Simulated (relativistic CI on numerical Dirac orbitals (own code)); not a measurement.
```
atom V  Z=23  charge=2  electrons=21
nucleus A=51  rms_radius_fm=3.6002
hamiltonian dirac-coulomb  breit=on  qed=on  c_scale=1
orbitals kli  potential=per-configuration
slater_scale 0.7
correlation none
mixing on
configurations
  [Ar] 3d3
  [He] 2s2 2p5 3s2 3p6 3d4
end
absorption L2,3 T=300 lorentz=0.4 gauss=0.3
crystal_field Td 10Dq=-7600
```

Command (the task file carries these settings):
```bash
python run_levels.py task.json out
```

Multiplet model: relativistic Dirac–Coulomb–Breit theory, one configuration a step, Slater integrals scaled by 0.7, 300 K, Voigt broadening (Lorentzian 0.4 eV, Gaussian 0.3 eV full widths), computed with a radial Dirac CI code. Dichroism is for the ground state at zero temperature, magnetised by an exchange field of 10 meV on Sz.

The L₂,₃ X-ray absorption spectrum that results, with the strongest transitions as sticks:

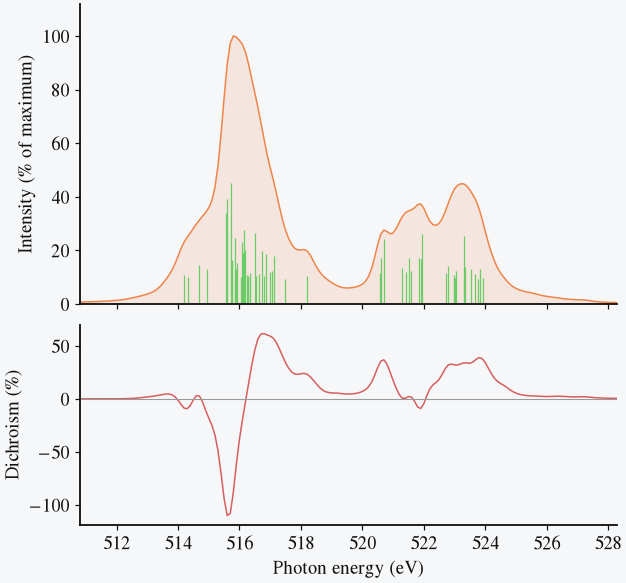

The main maxima lie at 515.8 eV (100), 520.7 eV (28), 521.9 eV (37) and 523.2 eV (45), heights in % of the largest; the centroid is at 518.6 eV. The ground state has S = 1.50. The circular dichroism (Δm = −1 less Δm = +1) is largest at 515.6 eV, −110 % of the isotropic maximum. The magnetised ground state has ⟨Lz⟩ = 1.48 and ⟨Sz⟩ = −1.50.

Caveat: free-ion energies, so absolute edge positions are off by a few eV from solids.
